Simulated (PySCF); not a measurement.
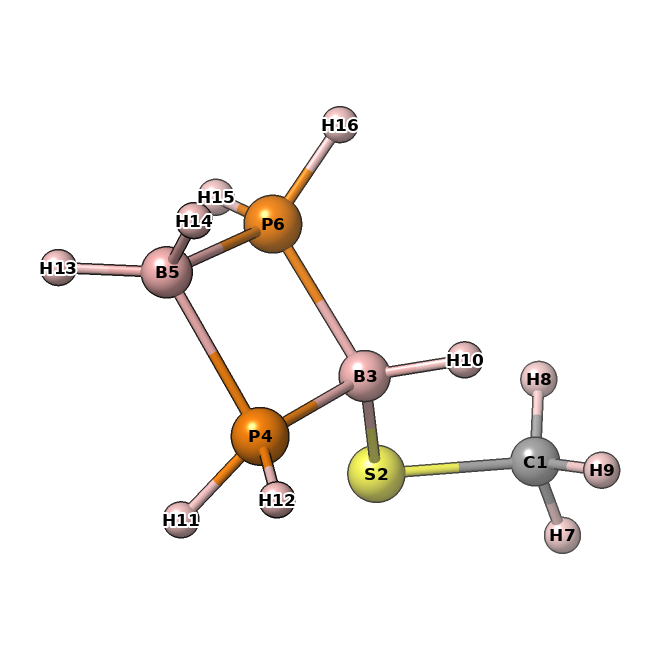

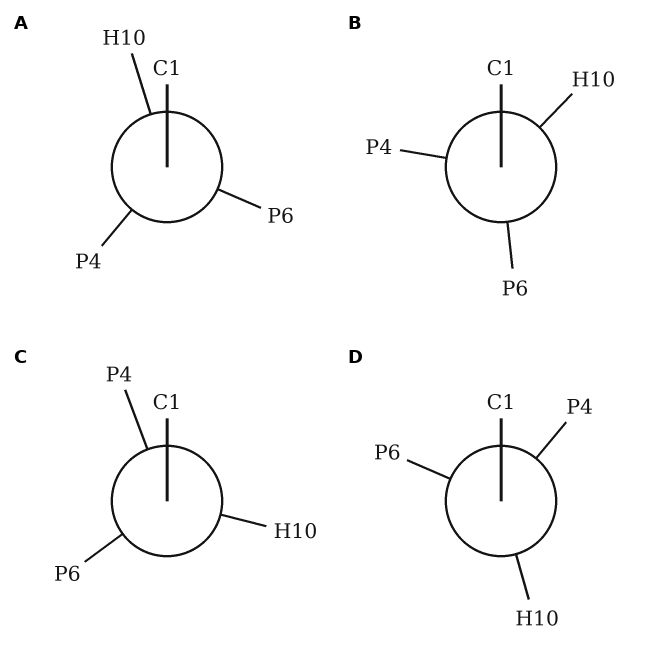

Depth is shown by fading: the farther an atom, the more it takes the colour of the background. Bonds that would overlap in a projection are set slightly apart. Geometry: a frame of a GFN2-xTB molecular-dynamics simulation, not a minimum.

> Which Newman projection shows the view along S2–B3, with S2 in front?

A. The torsion angle C1–S2–B3–P4 is −141°, anticlinal.

The PBE0/pcSseg-1 NMR shielding run behind this (16 atoms in its input) took 55 s on one thread (processor not recorded).
